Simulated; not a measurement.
# Unstable phonons of SnI₂

SnI₂ (space group Fm3̄m, No. 225), a = 7.606 Å. Frequencies computed with LDA by density-functional perturbation theory on 2 × 2 × 2 wavevectors (a plane-wave cutoff of 420 eV and 12 × 12 × 12 k-points), at the computed lattice constants.

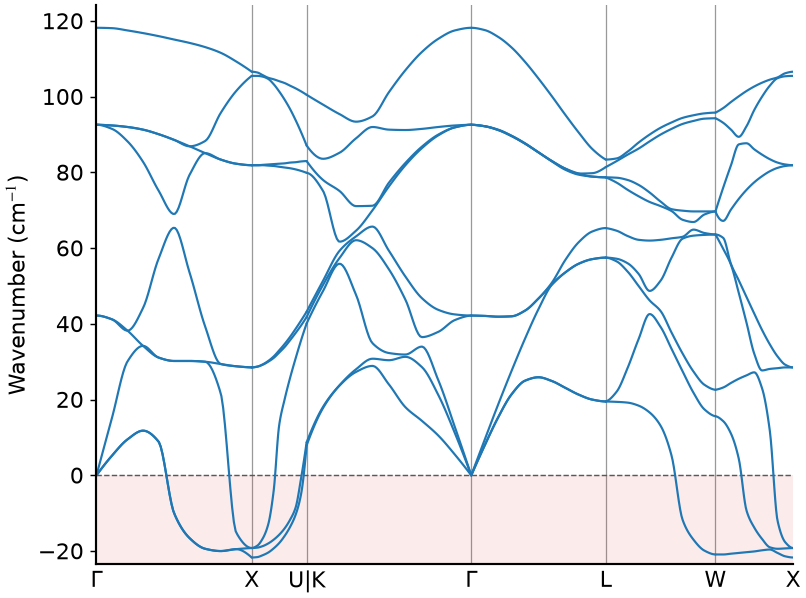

Imaginary frequencies are drawn below zero, as usual. Three branches dip below zero; the softest mode has 21.7i cm⁻¹, at X. In the harmonic approximation the energy therefore falls when the atoms are displaced along that mode, so this structure of SnI₂ isn't a minimum of the energy with LDA. In it I has 100 % of the kinetic energy. Interpolated over the whole Brillouin zone, roughly 5 % of the modes are imaginary. So small an imaginary frequency can change sign with the volume or the settings.

The structure was drawn up for calculations; no measured crystal of this kind stands behind it.

Cost of the run (DFPT phonons, LDA, SnI2, 3 atoms, k-mesh 12×12×12, cutoff 420 eV, q-mesh 2×2×2): 94 s of wall time on 8 threads of Arm Neoverse V2, shared host.
